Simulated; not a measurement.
# Cl2FH5N2Ti: the cost of one run

All numbers below are computed with an electronic-structure code (RKS BLYP-D4/def2-SVP).

## Step 1: The starting structure

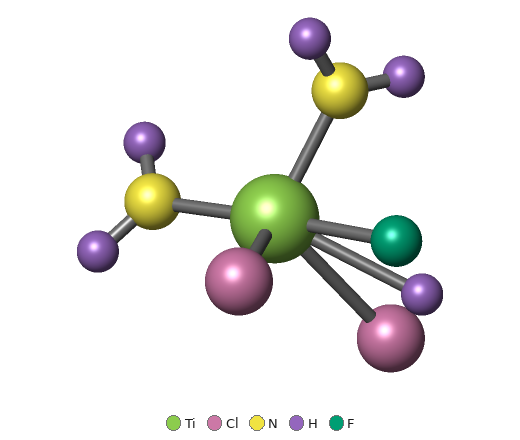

The starting structure, seen from a chosen angle (titanium green, chlorine pink, nitrogen yellow, hydrogen purple, fluorine teal).

Coordinates:

```xyz
11

Ti    0.0000    0.0000    0.0000
Cl    0.0000    0.0000    2.7200
Cl    2.2349    0.0000   -0.7892
N    -0.9703    1.6810   -0.6860
H    -1.9904    1.6258   -0.9687
H    -0.4498    2.6017   -0.7565
N    -0.9703   -1.6810   -0.6860
H    -1.5052   -2.2973   -0.0095
H    -0.9349   -1.9302   -1.7156
F     1.1117   -1.6882    0.6716
H     0.8208   -1.2464    1.8444
```

## Step 2: Pulling towards end A

Springs on the bonds that form and break draw the guess towards this end; the thresholds are loose.

File input.yaml:

```yaml
crystal:
  periodic: [false, false, false]
  atoms:
    - { symbol: Ti, position_ang: [0.0, 0.0, 0.0] }
    - { symbol: Cl, position_ang: [0.0, 0.0, 2.72] }
    - { symbol: Cl, position_ang: [2.2349, 0.0, -0.7892] }
    - { symbol: "N", position_ang: [-0.9703, 1.681, -0.686] }
    - { symbol: H, position_ang: [-1.9904, 1.6258, -0.9687] }
    - { symbol: H, position_ang: [-0.4498, 2.6017, -0.7565] }
    - { symbol: "N", position_ang: [-0.9703, -1.681, -0.686] }
    - { symbol: H, position_ang: [-1.5052, -2.2973, -0.0095] }
    - { symbol: H, position_ang: [-0.9349, -1.9302, -1.7156] }
    - { symbol: F, position_ang: [1.1117, -1.6882, 0.6716] }
    - { symbol: H, position_ang: [0.8208, -1.2464, 1.8444] }
basis:
  gaussian: { orbitals: def2-SVP }
hamiltonian:
  xc: blyp
  dispersion: d4
relax:
  f_tol: 0.15
  max_steps: 25
  restrain:
    - { distance: [0, 9], at: 3.03, k: 30.0 }
    - { distance: [10, 1], at: 2.57, k: 30.0 }
    - { distance: [0, 1], at: 2.37, k: 30.0 }
    - { distance: [10, 9], at: 0.92, k: 30.0 }
```

Run with:

```bash
> dft run input.yaml --threads 4 --pin off --max-ram 5120MiB --backend cpu --events-out ev --progress --plain --runs-dir out
```

What time and memory should one allow on 4 threads of Arm Neoverse V1, shared host?

About 48 s, with a peak of 0.22 GiB.
